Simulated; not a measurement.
Molecular dynamics, with input and output: BNH5OF (part 1 of 3)

- system: BNH5OF
- method: RKS PBE-D4/def2-SVP

It belongs to a series of runs on one base structure; here: dynamics from the highest image of the converged band. Figures and captions count atoms from 1; the log counts them from 0 in places.

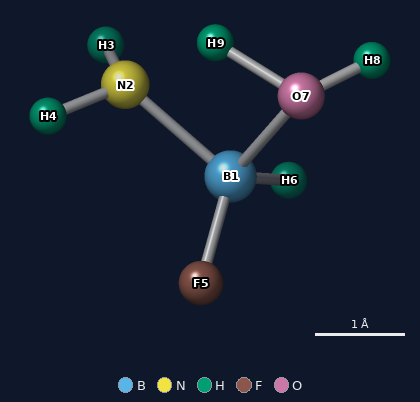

Figure 1. The input geometry (ball-and-stick view, seen at a tilt; atoms are numbered from 1 in the order of the input). Bond lengths as drawn: B–F 1.37 Å, B–H 1.23 Å, B–N 1.57 Å, B–O 1.63 Å, H–N 1.02 to 1.03 Å and H–O 0.98 to 1.17 Å.

The input:
```yaml
crystal:
  periodic: [false, false, false]
  atoms:
    - { symbol: B, position_ang: [-0.05213, 0.21956, 0.259537] }
    - { symbol: "N", position_ang: [-0.010131, 0.062053, 1.821172] }
    - { symbol: H, position_ang: [-0.726817, -0.536056, 2.243634] }
    - { symbol: H, position_ang: [0.912028, -0.200088, 2.191052] }
    - { symbol: F, position_ang: [1.159545, -0.016246, -0.339691] }
    - { symbol: H, position_ang: [-1.047328, -0.261261, -0.281497] }
    - { symbol: O, position_ang: [-0.243057, 1.835675, 0.417072] }
    - { symbol: H, position_ang: [-1.138783, 2.095846, 0.131215] }
    - { symbol: H, position_ang: [-0.250329, 1.400218, 1.500307] }
basis:
  gaussian: { orbitals: def2-SVP }
hamiltonian:
  xc: pbe
  dispersion: d4
md:
  timestep: 0.5
  n_steps: 200
  ensemble: nve
  temperature: 300.0
  initial_velocities: maxwell_boltzmann
  seed: 6199
```

Machine: 1 thread of Arm Neoverse N1, 24 GiB of memory available, shared host.

Launched with:
```bash
dft run input.yaml --threads 1 --pin off --max-ram 2048MiB --backend cpu --events-out ev --progress --plain --runs-dir out
```

Log:
```
Engine: dft, aarch64-unknown-linux-gnu
Functional definition: PBE
  parameter kappa = 0.804
  parameter beta = 0.06672455060314922
  exchange = pbe_x(kappa = kappa, mu = beta*pi^2/3)
  correlation = pbe_c(beta = beta)
907 factors; their error is unknown
mean field evaluation 1: about -6992.1700 eV, gradient 6.8e1 eV
mean field evaluation 2: about -6975.4156 eV, gradient 1.1e2 eV
mean field evaluation 4: about -7000.8323 eV, gradient 5.1e0 eV
mean field evaluation 8: about -7000.8758 eV, gradient 1.7e-1 eV
mean field evaluation 16: about -7000.8371 eV, gradient 6.8e-5 eV
mean field -7000.83714052 eV, -257.2760195761 hartree, gradient 6.8e-5 eV, S^2 0.000000; 0 other end points of the search recorded, 0 dependent functions left out
the calculation of the forces begins
reference -7000.83717098 eV, -257.2760206958 hartree; 17, 17 occupied and 64, 64 virtual orbitals, 907 factors
md step     0: t =     0.00 fs  T =   300.0 K  F+E_penalty+E_count = -7000.94963029 eV  E_kin = 0.271446 eV  conserved = -7000.67818429 eV  (25 SCF iters)
these checks for a lower state are left out or cut short: starts, cluster_reference, orbital_swaps, neighbouring_geometries, increment
907 factors; their error is unknown
mean field -7000.83490922 eV, -257.2759375776 hartree, gradient 1.3e-5 eV, S^2 0.000000; 0 other end points of the search recorded, 0 dependent functions left out
the calculation of the forces begins
reference -7000.83493973 eV, -257.2759386988 hartree; 17, 17 occupied and 64, 64 virtual orbitals, 907 factors
md step     1: t =     0.50 fs  T =   297.6 K  F+E_penalty+E_count = -7000.94742431 eV  E_kin = 0.269270 eV  conserved = -7000.67815458 eV  (29 SCF iters, 3 dispersion substeps)
[... from here on the SCF iterations and repeated set-up lines of each step are left out, up to the last step ...]
md step     2: t =     1.00 fs  T =   290.9 K  F+E_penalty+E_count = -7000.94132854 eV  E_kin = 0.263254 eV  conserved = -7000.67807430 eV  (29 SCF iters, 3 dispersion substeps)
md step     3: t =     1.50 fs  T =   281.4 K  F+E_penalty+E_count = -7000.93262292 eV  E_kin = 0.254654 eV  conserved = -7000.67796874 eV  (29 SCF iters, 3 dispersion substeps)
md step     4: t =     2.00 fs  T =   270.9 K  F+E_penalty+E_count = -7000.92299459 eV  E_kin = 0.245127 eV  conserved = -7000.67786754 eV  (30 SCF iters, 3 dispersion substeps)
md step     5: t =     2.50 fs  T =   261.1 K  F+E_penalty+E_count = -7000.91406836 eV  E_kin = 0.236274 eV  conserved = -7000.67779478 eV  (29 SCF iters, 3 dispersion substeps)
md step     6: t =     3.00 fs  T =   253.4 K  F+E_penalty+E_count = -7000.90702369 eV  E_kin = 0.229262 eV  conserved = -7000.67776207 eV  (30 SCF iters, 3 dispersion substeps)
md step     7: t =     3.50 fs  T =   248.3 K  F+E_penalty+E_count = -7000.90241002 eV  E_kin = 0.224645 eV  conserved = -7000.67776539 eV  (29 SCF iters, 3 dispersion substeps)
md step     8: t =     4.00 fs  T =   245.8 K  F+E_penalty+E_count = -7000.90021086 eV  E_kin = 0.222424 eV  conserved = -7000.67778647 eV  (29 SCF iters, 3 dispersion substeps)
md step     9: t =     4.50 fs  T =   245.7 K  F+E_penalty+E_count = -7000.90013140 eV  E_kin = 0.222332 eV  conserved = -7000.67779961 eV  (29 SCF iters, 3 dispersion substeps)
md step    10: t =     5.00 fs  T =   247.8 K  F+E_penalty+E_count = -7000.90200022 eV  E_kin = 0.224217 eV  conserved = -7000.67778298 eV  (29 SCF iters, 3 dispersion substeps)
md step    11: t =     5.50 fs  T =   252.4 K  F+E_penalty+E_count = -7000.90610812 eV  E_kin = 0.228377 eV  conserved = -7000.67773105 eV  (29 SCF iters, 3 dispersion substeps)
md step    12: t =     6.00 fs  T =   260.4 K  F+E_penalty+E_count = -7000.91329944 eV  E_kin = 0.235640 eV  conserved = -7000.67765954 eV  (29 SCF iters, 3 dispersion substeps)
md step    13: t =     6.50 fs  T =   273.1 K  F+E_penalty+E_count = -7000.92473378 eV  E_kin = 0.247132 eV  conserved = -7000.67760199 eV  (29 SCF iters, 3 dispersion substeps)
md step    14: t =     7.00 fs  T =   291.6 K  F+E_penalty+E_count = -7000.94139809 eV  E_kin = 0.263805 eV  conserved = -7000.67759297 eV  (30 SCF iters, 3 dispersion substeps)
md step    15: t =     7.50 fs  T =   316.0 K  F+E_penalty+E_count = -7000.96360743 eV  E_kin = 0.285954 eV  conserved = -7000.67765316 eV  (30 SCF iters, 3 dispersion substeps)
md step    16: t =     8.00 fs  T =   345.9 K  F+E_penalty+E_count = -7000.99072542 eV  E_kin = 0.312942 eV  conserved = -7000.67778317 eV  (30 SCF iters, 3 dispersion substeps)
md step    17: t =     8.50 fs  T =   379.3 K  F+E_penalty+E_count = -7001.02119940 eV  E_kin = 0.343233 eV  conserved = -7000.67796595 eV  (27 SCF iters, 3 dispersion substeps)
md step    18: t =     9.00 fs  T =   414.1 K  F+E_penalty+E_count = -7001.05287218 eV  E_kin = 0.374705 eV  conserved = -7000.67816698 eV  (29 SCF iters, 3 dispersion substeps)
md step    19: t =     9.50 fs  T =   447.9 K  F+E_penalty+E_count = -7001.08355285 eV  E_kin = 0.405228 eV  conserved = -7000.67832488 eV  (30 SCF iters, 3 dispersion substeps)
md step    20: t =    10.00 fs  T =   479.2 K  F+E_penalty+E_count = -7001.11194122 eV  E_kin = 0.433595 eV  conserved = -7000.67834623 eV  (30 SCF iters, 3 dispersion substeps)
md step    21: t =    10.50 fs  T =   509.2 K  F+E_penalty+E_count = -7001.13889827 eV  E_kin = 0.460751 eV  conserved = -7000.67814693 eV  (29 SCF iters, 3 dispersion substeps)
md step    22: t =    11.00 fs  T =   542.3 K  F+E_penalty+E_count = -7001.16841641 eV  E_kin = 0.490659 eV  conserved = -7000.67775764 eV  (29 SCF iters, 3 dispersion substeps)
md step    23: t =    11.50 fs  T =   585.1 K  F+E_penalty+E_count = -7001.20683566 eV  E_kin = 0.529421 eV  conserved = -7000.67741447 eV  (29 SCF iters, 3 dispersion substeps)
md step    24: t =    12.00 fs  T =   643.0 K  F+E_penalty+E_count = -7001.25924659 eV  E_kin = 0.581779 eV  conserved = -7000.67746801 eV  (30 SCF iters, 3 dispersion substeps)
md step    25: t =    12.50 fs  T =   714.5 K  F+E_penalty+E_count = -7001.32460361 eV  E_kin = 0.646525 eV  conserved = -7000.67807853 eV  (30 SCF iters, 3 dispersion substeps)
md step    26: t =    13.00 fs  T =   789.9 K  F+E_penalty+E_count = -7001.39372192 eV  E_kin = 0.714712 eV  conserved = -7000.67900995 eV  (29 SCF iters, 3 dispersion substeps)
md step    27: t =    13.50 fs  T =   854.4 K  F+E_penalty+E_count = -7001.45283924 eV  E_kin = 0.773044 eV  conserved = -7000.67979488 eV  (29 SCF iters, 3 dispersion substeps)
md step    28: t =    14.00 fs  T =   895.5 K  F+E_penalty+E_count = -7001.49040173 eV  E_kin = 0.810308 eV  conserved = -7000.68009345 eV  (30 SCF iters, 3 dispersion substeps)
md step    29: t =    14.50 fs  T =   908.7 K  F+E_penalty+E_count = -7001.50208019 eV  E_kin = 0.822205 eV  conserved = -7000.67987567 eV  (29 SCF iters, 3 dispersion substeps)
md step    30: t =    15.00 fs  T =   897.4 K  F+E_penalty+E_count = -7001.49135816 eV  E_kin = 0.812022 eV  conserved = -7000.67933664 eV  (30 SCF iters, 3 dispersion substeps)
md step    31: t =    15.50 fs  T =   870.9 K  F+E_penalty+E_count = -7001.46673328 eV  E_kin = 0.788011 eV  conserved = -7000.67872208 eV  (29 SCF iters, 3 dispersion substeps)
md step    32: t =    16.00 fs  T =   839.7 K  F+E_penalty+E_count = -7001.43801439 eV  E_kin = 0.759801 eV  conserved = -7000.67821302 eV  (30 SCF iters, 3 dispersion substeps)
md step    33: t =    16.50 fs  T =   813.0 K  F+E_penalty+E_count = -7001.41349132 eV  E_kin = 0.735598 eV  conserved = -7000.67789292 eV  (29 SCF iters, 3 dispersion substeps)
md step    34: t =    17.00 fs  T =   796.6 K  F+E_penalty+E_count = -7001.39852431 eV  E_kin = 0.720748 eV  conserved = -7000.67777602 eV  (30 SCF iters, 3 dispersion substeps)
md step    35: t =    17.50 fs  T =   792.8 K  F+E_penalty+E_count = -7001.39522696 eV  E_kin = 0.717382 eV  conserved = -7000.67784470 eV  (29 SCF iters, 3 dispersion substeps)
md step    36: t =    18.00 fs  T =   800.8 K  F+E_penalty+E_count = -7001.40267340 eV  E_kin = 0.724593 eV  conserved = -7000.67808059 eV  (26 SCF iters, 3 dispersion substeps)
md step    37: t =    18.50 fs  T =   816.5 K  F+E_penalty+E_count = -7001.41720795 eV  E_kin = 0.738744 eV  conserved = -7000.67846403 eV  (28 SCF iters, 3 dispersion substeps)
md step    38: t =    19.00 fs  T =   833.2 K  F+E_penalty+E_count = -7001.43284742 eV  E_kin = 0.753898 eV  conserved = -7000.67894894 eV  (29 SCF iters, 3 dispersion substeps)
md step    39: t =    19.50 fs  T =   843.0 K  F+E_penalty+E_count = -7001.44215530 eV  E_kin = 0.762735 eV  conserved = -7000.67942008 eV  (29 SCF iters, 3 dispersion substeps)
md step    40: t =    20.00 fs  T =   838.3 K  F+E_penalty+E_count = -7001.43818552 eV  E_kin = 0.758518 eV  conserved = -7000.67966702 eV  (28 SCF iters, 3 dispersion substeps)
md step    41: t =    20.50 fs  T =   816.0 K  F+E_penalty+E_count = -7001.41778256 eV  E_kin = 0.738346 eV  conserved = -7000.67943619 eV  (28 SCF iters, 3 dispersion substeps)
md step    42: t =    21.00 fs  T =   781.0 K  F+E_penalty+E_count = -7001.38527886 eV  E_kin = 0.706657 eV  conserved = -7000.67862194 eV  (28 SCF iters, 3 dispersion substeps)
md step    43: t =    21.50 fs  T =   747.3 K  F+E_penalty+E_count = -7001.35367163 eV  E_kin = 0.676155 eV  conserved = -7000.67751624 eV  (29 SCF iters, 3 dispersion substeps)
md step    44: t =    22.00 fs  T =   732.8 K  F+E_penalty+E_count = -7001.33988246 eV  E_kin = 0.663094 eV  conserved = -7000.67678809 eV  (28 SCF iters, 3 dispersion substeps)
md step    45: t =    22.50 fs  T =   749.2 K  F+E_penalty+E_count = -7001.35483286 eV  E_kin = 0.677858 eV  conserved = -7000.67697495 eV  (28 SCF iters, 3 dispersion substeps)
md step    46: t =    23.00 fs  T =   793.2 K  F+E_penalty+E_count = -7001.39569398 eV  E_kin = 0.717747 eV  conserved = -7000.67794675 eV  (28 SCF iters, 3 dispersion substeps)
md step    47: t =    23.50 fs  T =   849.5 K  F+E_penalty+E_count = -7001.44770505 eV  E_kin = 0.768667 eV  conserved = -7000.67903781 eV  (28 SCF iters, 3 dispersion substeps)
md step    48: t =    24.00 fs  T =   899.8 K  F+E_penalty+E_count = -7001.49378836 eV  E_kin = 0.814115 eV  conserved = -7000.67967369 eV  (28 SCF iters, 3 dispersion substeps)
md step    49: t =    24.50 fs  T =   932.3 K  F+E_penalty+E_count = -7001.52328019 eV  E_kin = 0.843556 eV  conserved = -7000.67972465 eV  (28 SCF iters, 3 dispersion substeps)
md step    50: t =    25.00 fs  T =   944.9 K  F+E_penalty+E_count = -7001.53438395 eV  E_kin = 0.854999 eV  conserved = -7000.67938465 eV  (28 SCF iters, 3 dispersion substeps)
md step    51: t =    25.50 fs  T =   942.4 K  F+E_penalty+E_count = -7001.53164575 eV  E_kin = 0.852739 eV  conserved = -7000.67890690 eV  (28 SCF iters, 3 dispersion substeps)
md step    52: t =    26.00 fs  T =   932.5 K  F+E_penalty+E_count = -7001.52217378 eV  E_kin = 0.843709 eV  conserved = -7000.67846498 eV  (28 SCF iters, 3 dispersion substeps)
md step    53: t =    26.50 fs  T =   922.5 K  F+E_penalty+E_count = -7001.51282220 eV  E_kin = 0.834676 eV  conserved = -7000.67814615 eV  (28 SCF iters, 3 dispersion substeps)
md step    54: t =    27.00 fs  T =   918.0 K  F+E_penalty+E_count = -7001.50863833 eV  E_kin = 0.830647 eV  conserved = -7000.67799111 eV  (28 SCF iters, 3 dispersion substeps)
md step    55: t =    27.50 fs  T =   921.8 K  F+E_penalty+E_count = -7001.51207084 eV  E_kin = 0.834044 eV  conserved = -7000.67802696 eV  (27 SCF iters, 3 dispersion substeps)
md step    56: t =    28.00 fs  T =   933.0 K  F+E_penalty+E_count = -7001.52248865 eV  E_kin = 0.844215 eV  conserved = -7000.67827319 eV  (27 SCF iters, 3 dispersion substeps)
md step    57: t =    28.50 fs  T =   947.4 K  F+E_penalty+E_count = -7001.53592677 eV  E_kin = 0.857205 eV  conserved = -7000.67872155 eV  (27 SCF iters, 3 dispersion substeps)
md step    58: t =    29.00 fs  T =   957.2 K  F+E_penalty+E_count = -7001.54536282 eV  E_kin = 0.866068 eV  conserved = -7000.67929506 eV  (27 SCF iters, 3 dispersion substeps)
md step    59: t =    29.50 fs  T =   953.0 K  F+E_penalty+E_count = -7001.54213265 eV  E_kin = 0.862332 eV  conserved = -7000.67980111 eV  (28 SCF iters, 3 dispersion substeps)
md step    60: t =    30.00 fs  T =   927.4 K  F+E_penalty+E_count = -7001.51908912 eV  E_kin = 0.839157 eV  conserved = -7000.67993248 eV  (28 SCF iters, 3 dispersion substeps)
md step    61: t =    30.50 fs  T =   879.6 K  F+E_penalty+E_count = -7001.47525646 eV  E_kin = 0.795844 eV  conserved = -7000.67941227 eV  (27 SCF iters, 3 dispersion substeps)
md step    62: t =    31.00 fs  T =   819.3 K  F+E_penalty+E_count = -7001.41962223 eV  E_kin = 0.741326 eV  conserved = -7000.67829595 eV  (28 SCF iters, 3 dispersion substeps)
md step    63: t =    31.50 fs  T =   765.4 K  F+E_penalty+E_count = -7001.36969398 eV  E_kin = 0.692520 eV  conserved = -7000.67717428 eV  (27 SCF iters, 3 dispersion substeps)
md step    64: t =    32.00 fs  T =   735.6 K  F+E_penalty+E_count = -7001.34241462 eV  E_kin = 0.665577 eV  conserved = -7000.67683804 eV  (27 SCF iters, 3 dispersion substeps)
md step    65: t =    32.50 fs  T =   735.1 K  F+E_penalty+E_count = -7001.34268937 eV  E_kin = 0.665160 eV  conserved = -7000.67752968 eV  (28 SCF iters, 3 dispersion substeps)
md step    66: t =    33.00 fs  T =   752.9 K  F+E_penalty+E_count = -7001.35996920 eV  E_kin = 0.681282 eV  conserved = -7000.67868691 eV  (28 SCF iters, 3 dispersion substeps)
md step    67: t =    33.50 fs  T =   770.1 K  F+E_penalty+E_count = -7001.37635634 eV  E_kin = 0.696824 eV  conserved = -7000.67953281 eV  (27 SCF iters, 3 dispersion substeps)
md step    68: t =    34.00 fs  T =   771.9 K  F+E_penalty+E_count = -7001.37812891 eV  E_kin = 0.698417 eV  conserved = -7000.67971197 eV  (27 SCF iters, 3 dispersion substeps)
md step    69: t =    34.50 fs  T =   753.9 K  F+E_penalty+E_count = -7001.36152118 eV  E_kin = 0.682175 eV  conserved = -7000.67934623 eV  (28 SCF iters, 3 dispersion substeps)
md step    70: t =    35.00 fs  T =   721.3 K  F+E_penalty+E_count = -7001.33140959 eV  E_kin = 0.652669 eV  conserved = -7000.67874093 eV  (28 SCF iters, 3 dispersion substeps)
md step    71: t =    35.50 fs  T =   683.8 K  F+E_penalty+E_count = -7001.29685476 eV  E_kin = 0.618702 eV  conserved = -7000.67815295 eV  (28 SCF iters, 3 dispersion substeps)
md step    72: t =    36.00 fs  T =   651.3 K  F+E_penalty+E_count = -7001.26704114 eV  E_kin = 0.589315 eV  conserved = -7000.67772592 eV  (27 SCF iters, 3 dispersion substeps)
md step    73: t =    36.50 fs  T =   631.4 K  F+E_penalty+E_count = -7001.24881649 eV  E_kin = 0.571297 eV  conserved = -7000.67751936 eV  (28 SCF iters, 3 dispersion substeps)
md step    74: t =    37.00 fs  T =   627.8 K  F+E_penalty+E_count = -7001.24555490 eV  E_kin = 0.568002 eV  conserved = -7000.67755289 eV  (28 SCF iters, 3 dispersion substeps)
md step    75: t =    37.50 fs  T =   639.8 K  F+E_penalty+E_count = -7001.25674163 eV  E_kin = 0.578913 eV  conserved = -7000.67782877 eV  (26 SCF iters, 3 dispersion substeps)
md step    76: t =    38.00 fs  T =   662.7 K  F+E_penalty+E_count = -7001.27794592 eV  E_kin = 0.599621 eV  conserved = -7000.67832485 eV  (28 SCF iters, 3 dispersion substeps)
md step    77: t =    38.50 fs  T =   687.8 K  F+E_penalty+E_count = -7001.30127940 eV  E_kin = 0.622315 eV  conserved = -7000.67896417 eV  (27 SCF iters, 3 dispersion substeps)
md step    78: t =    39.00 fs  T =   704.3 K  F+E_penalty+E_count = -7001.31679476 eV  E_kin = 0.637222 eV  conserved = -7000.67957242 eV  (27 SCF iters, 3 dispersion substeps)
md step    79: t =    39.50 fs  T =   702.3 K  F+E_penalty+E_count = -7001.31535936 eV  E_kin = 0.635485 eV  conserved = -7000.67987428 eV  (28 SCF iters, 3 dispersion substeps)
md step    80: t =    40.00 fs  T =   677.8 K  F+E_penalty+E_count = -7001.29290720 eV  E_kin = 0.613311 eV  conserved = -7000.67959605 eV  (28 SCF iters, 3 dispersion substeps)
md step    81: t =    40.50 fs  T =   636.2 K  F+E_penalty+E_count = -7001.25435425 eV  E_kin = 0.575649 eV  conserved = -7000.67870545 eV  (27 SCF iters, 3 dispersion substeps)
md step    82: t =    41.00 fs  T =   592.4 K  F+E_penalty+E_count = -7001.21364817 eV  E_kin = 0.536028 eV  conserved = -7000.67762019 eV  (27 SCF iters, 3 dispersion substeps)
md step    83: t =    41.50 fs  T =   563.9 K  F+E_penalty+E_count = -7001.18726128 eV  E_kin = 0.510227 eV  conserved = -7000.67703420 eV  (27 SCF iters, 3 dispersion substeps)
md step    84: t =    42.00 fs  T =   560.0 K  F+E_penalty+E_count = -7001.18399747 eV  E_kin = 0.506666 eV  conserved = -7000.67733144 eV  (27 SCF iters, 3 dispersion substeps)
md step    85: t =    42.50 fs  T =   576.0 K  F+E_penalty+E_count = -7001.19943396 eV  E_kin = 0.521218 eV  conserved = -7000.67821575 eV  (27 SCF iters, 3 dispersion substeps)
md step    86: t =    43.00 fs  T =   598.0 K  F+E_penalty+E_count = -7001.22008869 eV  E_kin = 0.541046 eV  conserved = -7000.67904258 eV  (27 SCF iters, 3 dispersion substeps)
md step    87: t =    43.50 fs  T =   611.6 K  F+E_penalty+E_count = -7001.23281178 eV  E_kin = 0.553411 eV  conserved = -7000.67940044 eV  (27 SCF iters, 3 dispersion substeps)
```

Timing: the PBE-D4/def2-SVP dynamics run behind this (9 atoms in its input) took 10 min of wall time on one thread of Arm Neoverse N1. The machine was shared, and the program was a development build.
